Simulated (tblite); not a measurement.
# Geometry relaxation of CHN

System: CHN (hydrogen cyanide), SMILES C#N.
Method: GFN2-xTB geometry optimisation, gas phase (tblite 0.8.0).

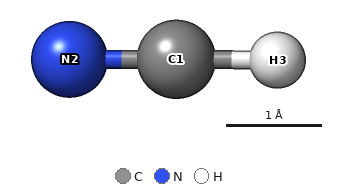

Fig. 1: The structure as given in the input (ball-and-stick view, seen at a tilt; atoms are numbered from 1 in the order of the input). Bond lengths as drawn: C–H 1.07 Å and C–N 1.13 Å.

## Results in brief

| quantity | value |
| --- | --- |
| outcome | converged |
| total energy | −149.7733 eV |
| hardware | 1 CPU thread, shared host |
| peak memory | 0.19 GiB |

## Input
```
{"job": {"kind": "relax", "xc": "GFN2-xTB", "basis": "xTB"}, "charge": 0, "multiplicity": 1}
C     -0.012400    -0.002900    -0.005300
N      1.116800     0.022400    -0.023000
H     -1.081400    -0.024600     0.003200
```

The first line tells a small driver script what to run in tblite; the rest is the geometry in Å.

Launched with:
```bash
OMP_NUM_THREADS=1 python <driver script> task.json out
```

## What the program printed
```
step      E/eV     max force
  0    -149.76696    1.444
  1    -149.71983    3.930
  2    -149.77313    0.131
  3    -149.77323    0.029
  4    -149.77325    0.018
  5    -149.77326    0.013
  6    -149.77327    0.012
  7    -149.77327    0.005
```

## Trajectory as extended XYZ (Å, eV, eV/Å), 8 frames, from step=0 to step=7
```
3
Properties=species:S:1:pos:R:3:forces:R:3 step=0 energy=-149.76696
C    -0.0124   -0.0029   -0.0053   -1.4440  -0.0250  -0.0060
N     1.1168    0.0224   -0.0230    1.0870   0.0210  -0.0040
H    -1.0814   -0.0246    0.0032    0.3560   0.0040   0.0110
3
Properties=species:S:1:pos:R:3:forces:R:3 step=1 energy=-149.71983
C    -0.0330   -0.0032   -0.0054    3.9280   0.0920  -0.0770
N     1.1323    0.0227   -0.0231   -3.4150  -0.0790   0.0620
H    -1.0763   -0.0246    0.0033   -0.5140  -0.0140   0.0150
3
Properties=species:S:1:pos:R:3:forces:R:3 step=2 energy=-149.77313
C    -0.0185   -0.0029   -0.0057    0.0770   0.0080  -0.0230
N     1.1197    0.0224   -0.0228   -0.1300  -0.0060   0.0120
H    -1.0782   -0.0246    0.0034    0.0540  -0.0020   0.0110
3
Properties=species:S:1:pos:R:3:forces:R:3 step=3 energy=-149.77323
C    -0.0185   -0.0028   -0.0060   -0.0210   0.0050  -0.0190
N     1.1187    0.0224   -0.0227    0.0020  -0.0020   0.0090
H    -1.0772   -0.0247    0.0036    0.0190  -0.0020   0.0100
3
Properties=species:S:1:pos:R:3:forces:R:3 step=4 energy=-149.77325
C    -0.0187   -0.0027   -0.0063   -0.0080   0.0040  -0.0160
N     1.1185    0.0223   -0.0225    0.0080  -0.0020   0.0070
H    -1.0769   -0.0247    0.0037    0.0000  -0.0020   0.0080
3
Properties=species:S:1:pos:R:3:forces:R:3 step=5 energy=-149.77326
C    -0.0188   -0.0026   -0.0069    0.0050   0.0030  -0.0110
N     1.1184    0.0223   -0.0223    0.0060  -0.0010   0.0050
H    -1.0767   -0.0248    0.0040   -0.0110  -0.0020   0.0060
3
Properties=species:S:1:pos:R:3:forces:R:3 step=6 energy=-149.77327
C    -0.0188   -0.0024   -0.0076    0.0100   0.0010  -0.0040
N     1.1185    0.0222   -0.0219    0.0020   0.0000   0.0020
H    -1.0767   -0.0249    0.0044   -0.0120  -0.0010   0.0020
3
Properties=species:S:1:pos:R:3:forces:R:3 step=7 energy=-149.77327
C    -0.0188   -0.0023   -0.0080    0.0050   0.0000   0.0000
N     1.1185    0.0221   -0.0217    0.0000   0.0000   0.0000
H    -1.0768   -0.0249    0.0046   -0.0050   0.0000   0.0000
```

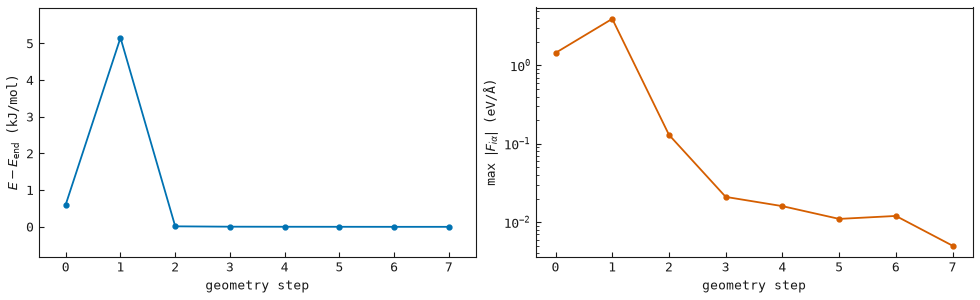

Fig. 2: Progress of the relaxation, step by step (steps are counted from 0). After 7 geometry steps the energy has fallen by 0.61 kJ/mol. The largest force component goes from 1.4 to 0.005 eV/Å. The atom that moves furthest after the best rigid fit is C1 (0.007 Å). By element the largest moves are C 0.007 Å, H 0.005 Å, N 0.002 Å. Distances before and after: C1–H3 1.069 → 1.058 Å, C1–N2 1.130 → 1.138 Å. (Atoms are counted from 1 in the order of the input.)

The GFN2-xTB geometry optimisation behind this (3 atoms in its input) needed 0.01 s of wall time on one thread of Arm Neoverse V2. The machine was shared with other jobs, which can slow a run.
